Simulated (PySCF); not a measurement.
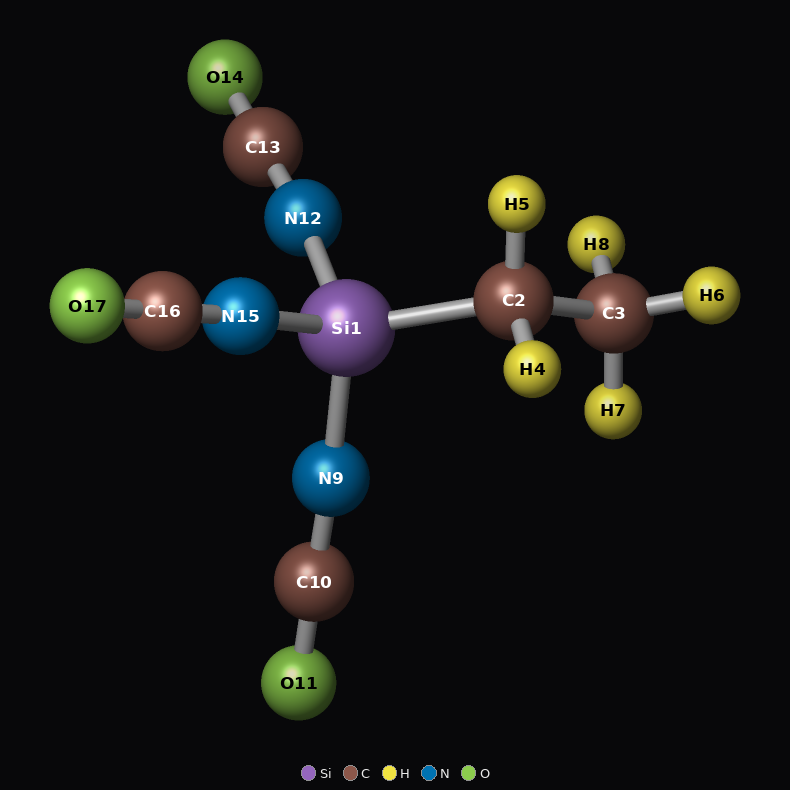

The geometry was computed by an optimisation with PBE0-D3(BJ)/def2-SVP. No frequency run is at hand to confirm it as a minimum. Method: B3LYP/pcJ-1 indirect spin-spin coupling, non-relativistic, gas phase (PySCF 2.14.0). Isotopes: 13C, 1H, 15N, 17O, 29Si.

Give the spin–spin coupling constants of these pairs, with the number of bonds between them: Si1/N12, Si1/N15, Si1/C2, Si1/C10, Si1/C16, Si1/H4, Si1/C3, Si1/C13, Si1/H7, Si1/H6, Si1/H8, Si1/O17.

```
    pair  bonds apart  J (Hz)
Si1, N12            1    44.6
Si1, N15            1    46.2
 Si1, C2            1  −103.9
Si1, C10            2   −21.4
Si1, C16            2   −22.4
 Si1, H4            2     9.5
 Si1, C3            2     2.5
Si1, C13            2   −21.0
 Si1, H7            3    −4.7
 Si1, H6            3   −27.5
 Si1, H8            3    −5.0
Si1, O17            3     0.9
```

The B3LYP/pcJ-1 indirect spin-spin coupling run behind this (17 atoms in its input) took 49 s of wall time on 2 threads of AMD EPYC 9R45, with a peak memory of 2.1 GiB. The host was shared, so the time is rough.
